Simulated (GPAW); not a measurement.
# Eigenchannels: Ag chain with one atom pushed 0.3 Å aside at constant bond length

The transmission of an Ag chain with one atom pushed 0.3 Å aside at constant bond length is taken apart here into eigenchannels, independent ways through the junction (RPBE in GPAW, DZP basis). They are numbered by size at each energy, so that one number can stand for different waves at different energies. At some energies further channels pass something, which are left out here. The atoms stand where they were built, without relaxation. Both spins are treated alike.

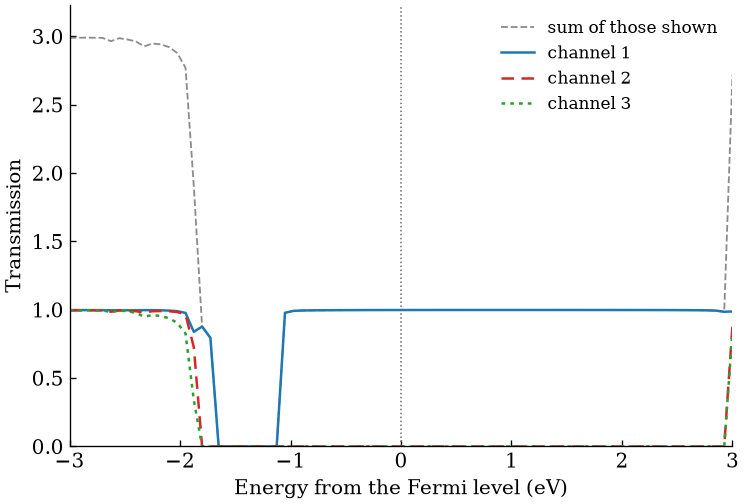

At the Fermi level channel 1, channel 2 and channel 3 pass 1.00, 0.00 and 0.00 of an electron wave for each spin; at low temperature practically all the current takes one of them. The leads are straight, evenly spaced chains, which a free chain of such atoms needn't be. Between the leads the chain isn't straight: an atom stands 0.3 Å off the axis.

Unless a measurement is named, the values are calculated.

Measured cost: 72 s on 1 thread of Arm Neoverse V2, shared host (GPAW, transmission, RPBE, LCAO, Ag, 13 atoms, k-mesh 1×1×3, basis dzp, transverse mesh 1×1).
